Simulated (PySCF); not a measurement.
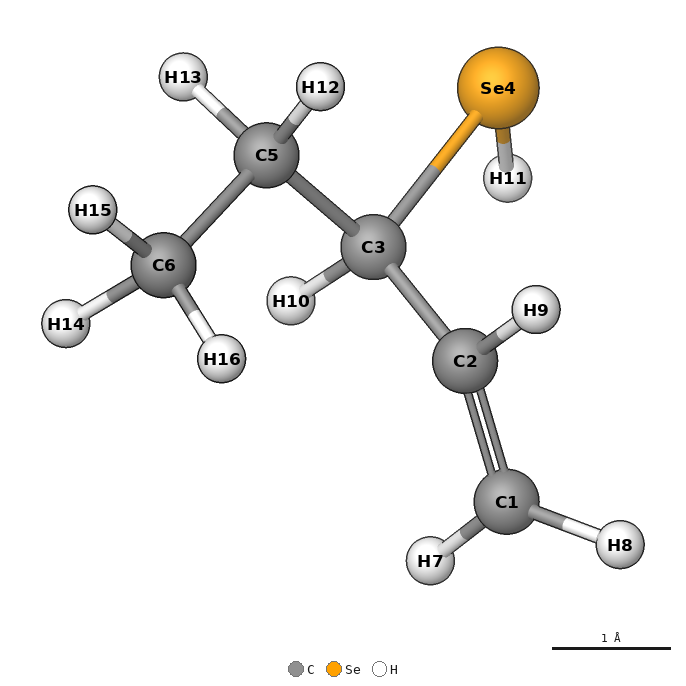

Orthographic view with a scale bar. Geometry: a frame of a GFN2-xTB molecular-dynamics simulation, not a minimum.

Reconstruct the coordinates (Å) as seen: x to the right, y up, z towards the viewer, origin at the mean of the atomic positions.

```xyz
16
C5H10Se
C    1.36  -1.84  -0.29
C    1.01  -0.64   0.15
C    0.23   0.33  -0.61
Se   1.29   1.68  -1.63
C   -0.68   1.11   0.32
C   -1.55   0.17   1.17
H    0.71  -2.34  -1.09
H    2.32  -2.20   0.32
H    1.61  -0.20   0.96
H   -0.47  -0.13  -1.41
H    1.37   0.91  -2.88
H   -0.22   1.69   1.09
H   -1.39   1.77  -0.30
H   -2.38  -0.32   0.54
H   -2.15   0.64   1.93
H   -1.06  -0.62   1.72
```

The PBE0/pcSseg-1 NMR shielding run behind this (16 atoms in its input) needed 94 s of wall time on one thread (processor not recorded).
